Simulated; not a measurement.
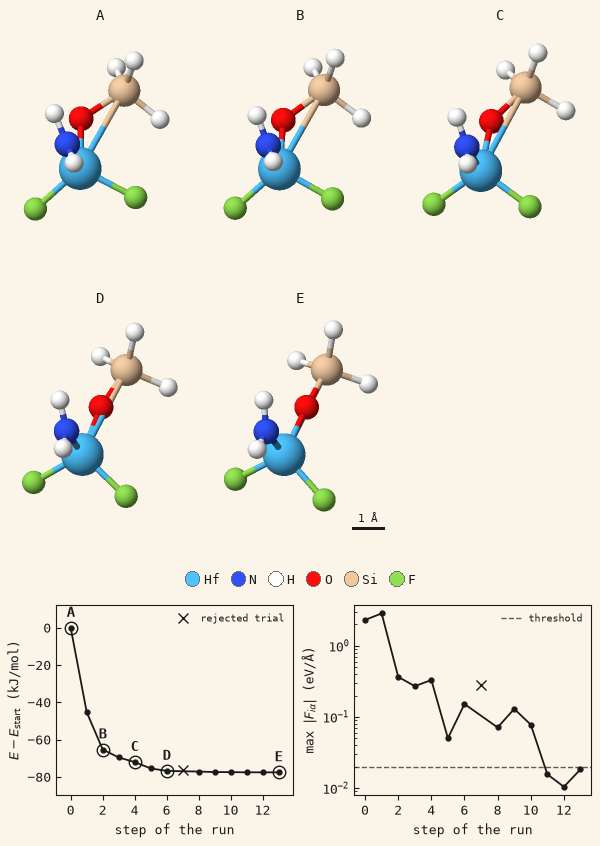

Frames of a relaxation of HfSiNH5OF2, marked on the history of the run. The picture is a ball-and-stick view, seen from a free direction.

The run prepares the start of a later molecular dynamics calculation, from a guessed geometry.

Computed with RKS PBE/def2-SVP. Settings: no spin polarisation; force threshold 0.02 eV/Å; at most 40 steps.

> What happens along the run?

After 12 accepted moves (13 points after the start) the energy has fallen by 77.5 kJ/mol. Largest force component: 2.3 eV/Å at the start, 0.018 eV/Å at the end. The line search rejected the trial step at point 7 of the run, counted from 0. The largest move after the best rigid fit is that of the O atom, 0.96 Å. Largest moves by element: O 0.96 Å, F 0.86 Å, H 0.79 Å, Hf 0.23 Å, Si 0.18 Å, N 0.15 Å. Among the contacts that change: Hf–Si 3.331 → 3.630 Å, Hf–N 2.210 → 2.035 Å, Hf–O 2.070 → 1.954 Å, F–Hf 1.979 → 1.931 Å. Among the angles between lasting bonds that change: Hf–O–Si 125.0° → 174.7°, H–N–H 120.0° → 108.1°, Hf–N–H 120.0° → 125.6°. From step 0 to 2: the O atom moves most (0.17 Å), energy −65.2 kJ/mol. From step 2 to 4: an H atom moves most (0.33 Å), energy −6.76 kJ/mol. From step 4 to 6: the O atom moves most (0.33 Å), energy −4.72 kJ/mol. From step 6 to 13: the O atom moves most (0.21 Å), energy −0.78 kJ/mol.

| step | E − E(0), kJ/mol | largest force component, eV/Å | note |
| --- | --- | --- | --- |
| 0 | 0.00 | 2.3061 |  |
| 1 | -45.22 | 2.8489 |  |
| 2 | -65.24 | 0.3660 |  |
| 3 | -69.49 | 0.2706 |  |
| 4 | -72.00 | 0.3302 |  |
| 5 | -75.36 | 0.0502 |  |
| 6 | -76.72 | 0.1519 |  |
| 7 | -76.18 | 0.2836 | rejected |
| 8 | -77.07 | 0.0711 |  |
| 9 | -77.32 | 0.1298 |  |
| 10 | -77.39 | 0.0779 |  |
| 11 | -77.46 | 0.0156 |  |
| 12 | -77.48 | 0.0104 |  |
| 13 | -77.49 | 0.0183 |  |

The PBE/def2-SVP relaxation behind this (11 atoms in its input) needed 23 s (wall time) on 4 threads of Intel Xeon at 2.8 GHz (Skylake/Cascade Lake), with a peak memory of 0.22 GiB. The command was `dft run input.yaml --threads 4 --pin off --max-ram 5120MiB --backend cpu --events-out ev --progress --plain --runs-dir out`. The host was shared, and the program was a development build.
